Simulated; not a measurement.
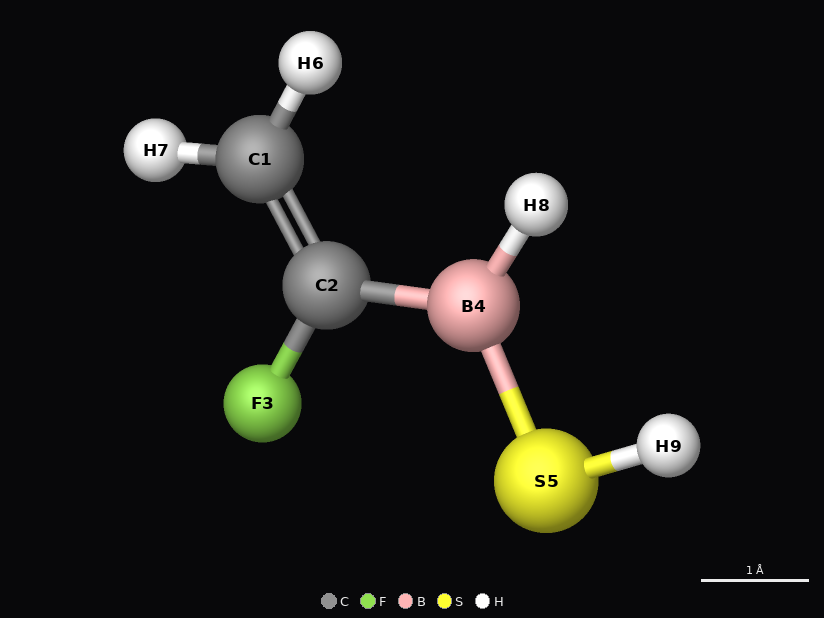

Orthographic view with a scale bar. Computed geometry: PBE-D4/def2-SVP optimisation. No frequency run is at hand to confirm it as a minimum.

Reconstruct the coordinates (Å) as seen: x to the right, y up, z towards the viewer, origin at the mean of the atomic positions.

```xyz
9
C2H4BFS
C   -1.26   1.12  -0.46
C   -0.63  -0.07  -0.34
F   -1.23  -1.19  -0.83
B    0.76  -0.27   0.34
S    1.44  -1.92   0.43
H   -0.78   2.02  -0.07
H   -2.24   1.20  -0.95
H    1.35   0.69   0.80
H    2.59  -1.58   1.07
```

The calculation behind this (9 atoms in its input) took 28 s of wall time on 2 threads of Arm Neoverse V1. The host was shared, and the program was a development build.
